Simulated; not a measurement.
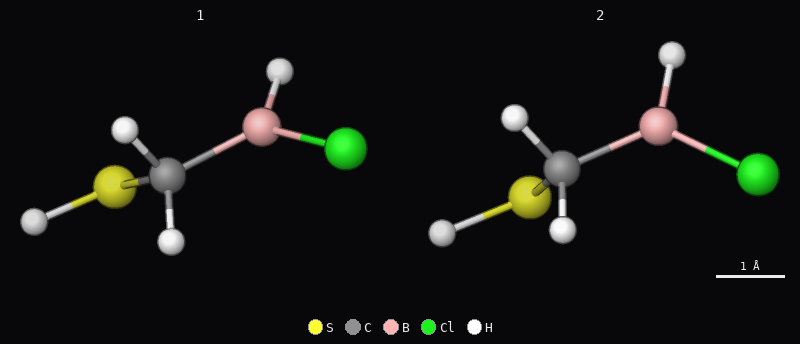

Two geometries of CH₄BClS, drawn at one scale. One is the start of a relaxation, the other its converged end. The picture is a ball-and-stick view, seen from a free direction.

These are results of RKS BLYP-D4/def2-SVP, not measurements. Settings: no spin polarisation; force threshold 0.015 eV/Å; at most 40 steps.

Which geometry has the lower energy?

Answer. Structure 1 is the relaxed one. The run was meant to prepare an end point of a later path (torsion) calculation, from a guessed geometry; whether the relaxed structure still is that end point isn't judged here. The Cl atom moves most after the best rigid fit: 0.54 Å. By element the largest moves are Cl 0.54 Å, H 0.37 Å, S 0.27 Å, C 0.13 Å, B 0.08 Å. Near-neighbour distances that change, for instance: H–S 1.470 → 1.365 Å, B–Cl 1.829 → 1.768 Å, C–S 1.804 → 1.856 Å, B–H 1.252 → 1.209 Å. Bond angles that change, for instance: C–S–H 91.4° → 96.7°, C–B–Cl 124.1° → 120.0°, S–C–B 107.5° → 111.2°. Among other motions, groups turn about B–C by about 30°. The energy falls by 26.6 kJ/mol in 11 accepted moves (12 points after the start). Largest force component: 1.8 eV/Å at the start, 0.0077 eV/Å at the end. The line search rejected the trial step at point 6 of the run, counted from 0.

Timing: the BLYP-D4/def2-SVP relaxation behind this (8 atoms in its input) took 31 s of wall time on one thread (processor not recorded). The command was `dft run input.yaml --threads 1 --pin off --max-ram 2048MiB --backend cpu --events-out ev --progress --plain --runs-dir out`. The program was a development build.
